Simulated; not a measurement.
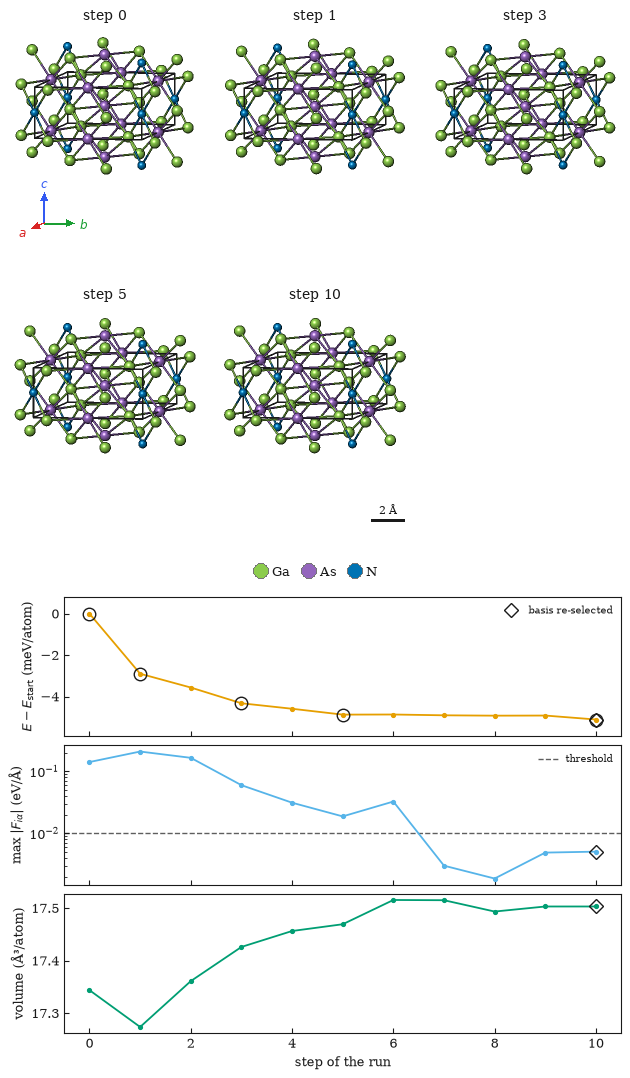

Frames of a relaxation of crystalline Ga₄As₃N (a generated structure, set up in Cmmm), marked on the history of the run. Style: ball-and-stick. Shown: the cell of the calculation, slightly off an axis.

The calculation used an electronic-structure code, DFT PBE, scalar-relativistic, plane waves, PAW. Set-up: plane-wave cutoff 420 eV; k-point mesh 6 × 6 × 12; occupations gaussian; smearing width 0.1 eV; no spin polarisation; cell and atoms relaxed; force threshold 0.01 eV/Å; at most 80 steps.

What happens along the run?

After 9 accepted moves (10 points after the start) the energy has fallen by 5.1 meV per atom. The largest force component goes from 0.14 to 0.0051 eV/Å. Pressure: 0.13 GPa at the start and 0.01 GPa at the end. At 1 point the geometry stayed and the basis and grid were re-selected for the new cell (energy shift of 0.2 meV per atom at most each time). The largest moves relative to the cell, 0.11 Å, are those of Ga atoms. As and N stay in place. Cell: a = b 6.658 → 6.791 Å (+2.0 %), c 3.205 → 3.120 Å (−2.6 %), γ 102.4° → 103.3°. Volume +0.9 %. Near-neighbour distances that change, for instance: As–Ga 2.662 → 2.737 Å, As–Ga 2.566 → 2.520 Å, Ga–N 2.190 → 2.148 Å, As–Ga 3.122 → 3.149 Å. Among the angles between lasting bonds that change: As–Ga–As 178.8° → 173.7°, As–Ga–As 90.6° → 93.1°, Ga–As–Ga 75.1° → 72.9°. The space group stays Cmmm (No. 65). Energy changes below include the shifts from bases selected anew. From step 0 to 1: Ga atoms move most (0.03 Å), volume −0.4 %, energy −2.9 meV per atom. From step 1 to 3: Ga atoms move most (0.04 Å), volume +0.9 %, energy −1.4 meV per atom. From step 3 to 5: Ga atoms move most (0.05 Å), volume +0.2 %, energy −0.5 meV per atom. From step 5 to 10: volume +0.2 %, energy −0.2 meV per atom.

The PBE cell relaxation behind this (8 atoms in its input) took 6 min of wall time on one thread of Intel Xeon Platinum 8488C (Sapphire Rapids), with a peak memory of 0.87 GiB. Launch command: `dft run input.yaml --threads 1 --pin off --max-ram 2560MiB --backend cpu --events-out ev --progress --plain --runs-dir out`. The host was shared with other jobs. The program was a development build.
